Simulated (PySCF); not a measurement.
NMR shielding calculation, with input and output: C2H10N2Si

- system: C2H10N2Si
- method: GIAO B97-2/MINI NMR shielding, non-relativistic, gas phase (PySCF 2.14.0)

Some settings of this run were made unusual or wrong on purpose. The geometry comes from this level: GFN2-xTB. Figures and captions count atoms from 1; the log counts them from 0 in places.

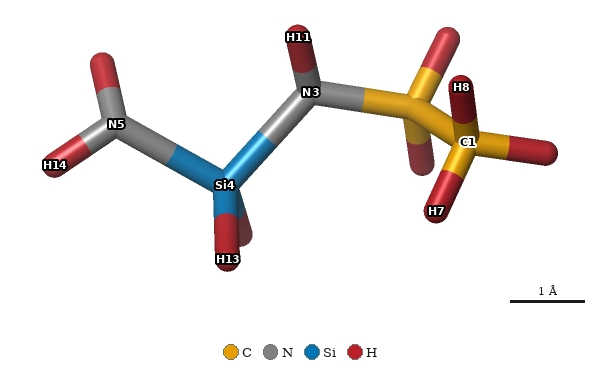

**Figure 1.** The structure as given in the input (stick view, seen at a tilt; atoms are numbered from 1 in the order of the input). Bond lengths as drawn: C–C 1.53 Å, C–H 1.09 to 1.10 Å, C–N 1.44 Å, H–N 1.01 Å, H–Si 1.47 Å and N–Si 1.72 to 1.73 Å.

## Input
```
{"job": {"kind": "nmr", "xc": "B97-2", "basis": "MINI", "pop": true, "scf": {"aux": "cc-pvdz-ri", "max_cycle": 51}}, "charge": 0, "multiplicity": 1}
C     -2.124554    -0.457789    -0.502491
C     -1.249744     0.674362     0.035296
N      0.103804     0.640561    -0.455827
Si     1.319563    -0.367615     0.220545
N      2.710946     0.031146    -0.719506
H     -3.130477    -0.385553    -0.096324
H     -1.698502    -1.418087    -0.223230
H     -2.183225    -0.408042    -1.588061
H     -1.206802     0.610260     1.124337
H     -1.701292     1.638123    -0.231924
H      0.137308     0.770226    -1.456848
H      1.340353    -0.024834     1.651082
H      1.193297    -1.825485     0.068835
H      3.555755    -0.477828    -0.521360
H      2.929156     1.008545    -0.832090
```

The first line tells a small driver script what to run in PySCF; the rest is the geometry in Å.

Run on 1 CPU thread, shared host.

Launch command:
```bash
OMP_NUM_THREADS=1 python <driver script> task.json out
```

## The program's output
```
final grid: 110048 points
cycle   1  E = -477.9775394600  dE =  5.478e-01  |g| = 5.446e-01  |ddm| = 5.267e+00
cycle   2  E = -477.9429034253  dE =  3.464e-02  |g| = 6.554e-01  |ddm| = 2.078e+00
cycle   3  E = -478.0764262379  dE = -1.335e-01  |g| = 2.668e-02  |ddm| = 1.216e+00
cycle   4  E = -478.0766984506  dE = -2.722e-04  |g| = 1.036e-02  |ddm| = 7.922e-02
cycle   5  E = -478.0767326032  dE = -3.415e-05  |g| = 2.024e-03  |ddm| = 2.079e-02
cycle   6  E = -478.0767340659  dE = -1.463e-06  |g| = 6.302e-04  |ddm| = 5.029e-03
cycle   7  E = -478.0767341880  dE = -1.221e-07  |g| = 1.226e-04  |ddm| = 1.324e-03
cycle   8  E = -478.0767341932  dE = -5.145e-09  |g| = 1.112e-05  |ddm| = 2.465e-04
cycle   9  E = -478.0767341932  dE = -4.627e-11  |g| = 3.416e-06  |ddm| = 2.841e-05
converged SCF energy = -478.0767341932

GIAO shielding tensors (ppm)
atom      isotropic    diamagn.    paramagn.     s11        s22        s33       span
  0 C      201.034     239.539     -38.505    193.760    198.446    210.897     17.138
  1 C      182.708     234.496     -51.788    163.564    178.846    205.716     42.152
  2 N      333.592     301.177      32.415    242.259    295.560    462.957    220.698
  3 Si     650.280     870.490    -220.210    585.594    620.298    744.948    159.354
  4 N      356.627     305.928      50.699    262.519    306.294    501.067    238.548
  5 H       29.583      28.986       0.596     23.700     26.095     38.952     15.252
  6 H       30.040      24.093       5.946     24.526     29.760     35.833     11.306
  7 H       30.093      26.871       3.222     24.914     27.969     37.397     12.484
  8 H       29.193      25.623       3.570     22.715     28.849     36.014     13.299
  9 H       28.419      27.958       0.462     21.780     26.703     36.775     14.995
 10 H       32.549      27.210       5.340     20.139     32.264     45.245     25.106
 11 H       27.871      28.632      -0.761     23.279     25.655     34.679     11.400
 12 H       27.694      27.983      -0.289     23.104     26.074     33.904     10.799
 13 H       32.792      28.820       3.973     22.455     27.709     48.213     25.758
 14 H       32.458      26.656       5.802     21.914     29.796     45.665     23.751
```

## What the run reported

```json
{"quantity": "outcome", "value": "converged"}
{"quantity": "total energy", "value": "−478.076734 hartree"}
{"quantity": "HOMO", "value": "−7.24 eV"}
{"quantity": "LUMO", "value": "1.58 eV"}
{"quantity": "dipole moment", "value": "1.29 D"}
{"quantity": "isotropic shielding, C", "value": "182.7 to 201.0 ppm"}
{"quantity": "isotropic shielding, N", "value": "333.6 to 356.6 ppm"}
{"quantity": "isotropic shielding, Si", "value": "650.3 ppm"}
{"quantity": "isotropic shielding, H", "value": "27.7 to 32.8 ppm"}
{"quantity": "wall time", "value": "4.8 s"}
{"quantity": "peak memory", "value": "0.34 GiB"}
```

## What went wrong

Some settings of this run were drawn to be unusual or wrong. It converged; results that depend on the unusual settings are not reference values.

Hardware: one thread of Intel Xeon Platinum 8259CL. The machine was shared with other jobs.
